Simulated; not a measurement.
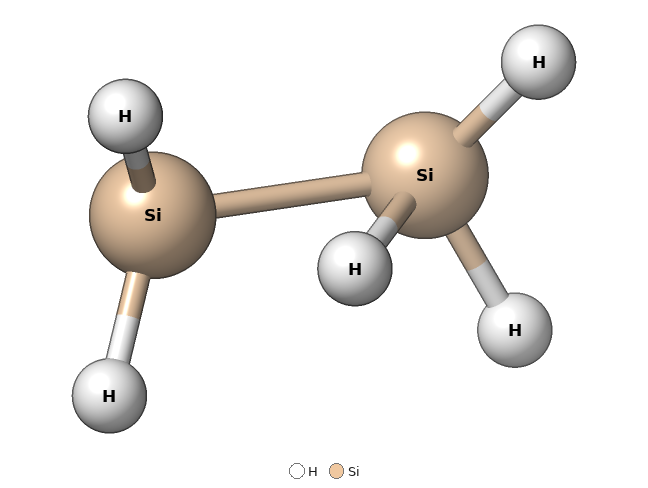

Simulated data, not a measurement (program: the program).

Ball-and-stick drawing of a structure. Every bond is drawn as one stick, whatever its order.

State: neutral, doublet. Geometry: start.

> Give the formula.

Si₂H₅, 7 atoms: 2 silicon and 5 hydrogen.

> How many bonds of each kind are drawn?

5 Si–H, 1 Si–Si. Sticks follow a distance rule.

The PBE0-D4/def2-SVP run behind this (7 atoms in its input) took 33 s on 2 threads of Arm Neoverse V1. The host was shared with other jobs. The program was a development build.
